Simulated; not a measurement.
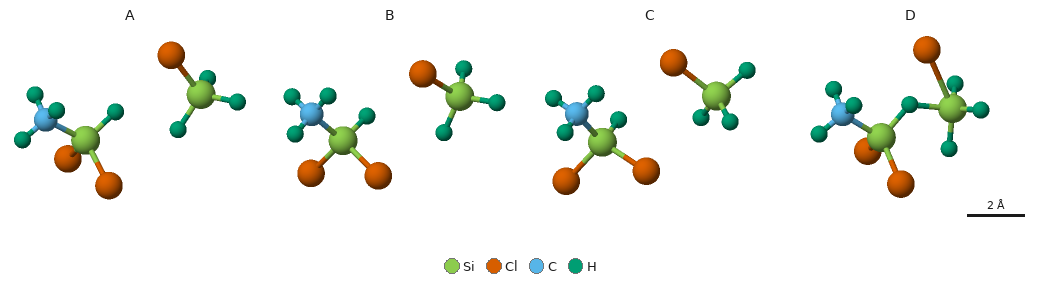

4 geometries from one relaxation of CH7Cl3Si2 (started from a transition state, displaced along its imaginary mode), in shuffled order. The picture is a ball-and-stick view, seen at a tilt.

Method: RKS PBE0-D4/def2-TZVP. (force threshold 0.005 eV/Å; at most 200 steps)

**Put them in the order of the run, from the start to the converged end.**

D, A, B, C. They are steps 0, 8, 24, 52, at +52.5 kcal/mol, +2.33 kcal/mol, +0.74 kcal/mol relative to the last. An H atom moves most after the best rigid fit: 2.13 Å. Largest moves by element: H 2.13 Å, Cl 1.97 Å, Si 0.98 Å, C 0.22 Å. Near-neighbour distances that change, for instance: H–Si 1.615 → 3.697 Å, Si–Si 2.767 → 4.334 Å, Cl–Si 2.545 → 2.061 Å, H–Si 1.531 → 1.476 Å. Bonds break: H–Si (1.61 → 3.70 Å). Bond angles that change, for instance: Cl–Si–H 153.2° → 108.3°, Cl–Si–H 86.1° → 108.6°, Cl–Si–H 85.3° → 107.4°. After 50 accepted moves (52 points after the start) the energy has fallen by 52.5 kcal/mol. Largest force component: 1 eV/Å at the start, 0.0044 eV/Å at the end. The line search rejected the trial steps at points 36, 37 of the run, counted from 0. The forces were under the threshold at step 30 (counted from 0), but the run went on from there. The run took about 160 s of wall time on a shared GPU.

Hardware used: one NVIDIA H100 GPU, with 4 threads of AMD EPYC 7R13. The host and GPU were shared, and the program was a development build.
